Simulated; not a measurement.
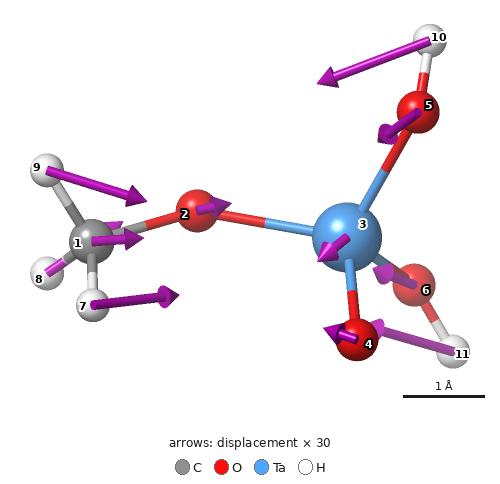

A relaxation of CH5O4Ta. The starting structure is drawn; purple arrows show the displacements, magnified 30 times. The two geometries are superimposed by the best rigid fit.

Style: ball-and-stick. Shown at a tilt.

The start comes from PBE-D4/def2-SVP.

Theory: RKS PBE0-D4/def2-TZVP.

The input:
```yaml
crystal:
  periodic: [false, false, false]
  atoms:
    - {symbol: C, position_ang: [-0.429218, -0.315217, 2.058182]}
    - {symbol: O, position_ang: [-0.437510, 0.204282, 0.749713]}
    - {symbol: Ta, position_ang: [0.366947, 0.041933, -0.973488]}
    - {symbol: O, position_ang: [1.529452, -1.257177, -0.905268]}
    - {symbol: O, position_ang: [1.358652, 1.630763, -1.453552]}
    - {symbol: O, position_ang: [-0.999228, -0.389865, -2.263318]}
    - {symbol: H, position_ang: [0.319015, -1.130720, 2.170906]}
    - {symbol: H, position_ang: [-1.433135, -0.719040, 2.312632]}
    - {symbol: H, position_ang: [-0.186311, 0.489746, 2.785220]}
    - {symbol: H, position_ang: [1.047482, 2.540359, -1.598650]}
    - {symbol: H, position_ang: [-1.070846, -1.152164, -2.861878]}
basis:
  gaussian: {orbitals: def2-TZVP}
hamiltonian: {xc: pbe0, dispersion: d4}
relax: {f_tol: 0.005, max_steps: 150}
```

Command:
```bash
dft run in.yaml --threads 4 --pin off --events-out ev --progress --plain --max-ram 11315MiB
```

Q: Atoms of which element are displaced furthest, and by how much?

A: Hydrogen: up to 0.050 Å, against 0.030 Å for oxygen.

Q: Describe the change and its energy.

A: The largest move after the best rigid fit is that of H10, 0.050 Å. Largest moves by element: H 0.050 Å, O 0.030 Å, C 0.022 Å, Ta 0.018 Å. Some distances before and after: O2–Ta3 1.909 → 1.887 Å, Ta3–O4 1.745 → 1.724 Å, C1–H7 1.112 → 1.094 Å, Ta3–O5 1.933 → 1.918 Å. Over 7 geometry steps the energy falls by 1.43 kcal/mol. Largest force component: 0.92 eV/Å at the start, 0.0036 eV/Å at the end.

Time and hardware: the PBE0-D4/def2-TZVP relaxation behind this (11 atoms in its input) needed 39 s of wall time on 4 threads of Arm Neoverse V2. The host was shared, so the time is rough. The program was a development build.
